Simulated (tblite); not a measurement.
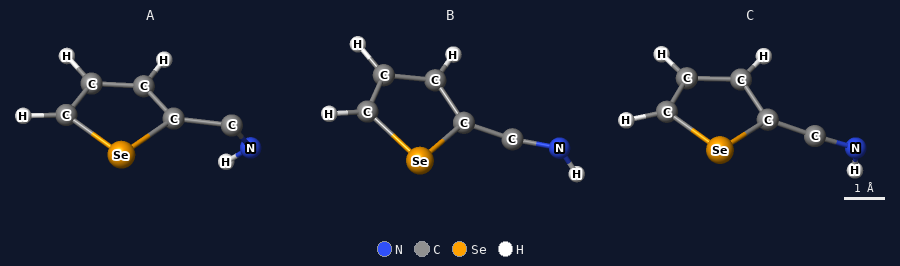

3 geometries from one relaxation of C₅H₄NSe (multiplicity 2), in shuffled order. Style: ball-and-stick. Shown from a free direction.

Theory: GFN2-xTB geometry optimisation, gas phase in tblite 0.8.0. 

**Put them in the order of the run, from the start to the converged end.**

A, C, B. They are steps 0, 15, 63, at +1.907 eV, +0.317 eV relative to the last. The atom that moves furthest after the best rigid fit is an H atom (1.41 Å). Largest moves by element: H 1.41 Å, C 0.87 Å, N 0.45 Å, Se 0.34 Å. Near-neighbour distances that change, for instance: C–C 1.481 → 1.325 Å, C–C 1.343 → 1.417 Å, C–N 1.283 → 1.213 Å, C–H 1.143 → 1.075 Å. Among the angles between lasting bonds that change: N–C–C 117.0° → 166.7°, Se–C–H 129.1° → 120.2°, C–C–Se 129.5° → 120.7°. Over 63 geometry steps the energy falls by 1.907 eV.

Cost: the GFN2-xTB geometry optimisation behind this (11 atoms in its input) needed 0.27 s of wall time on one thread of Arm Neoverse V2, with a peak memory of 0.18 GiB. The host was shared, so the time is rough.
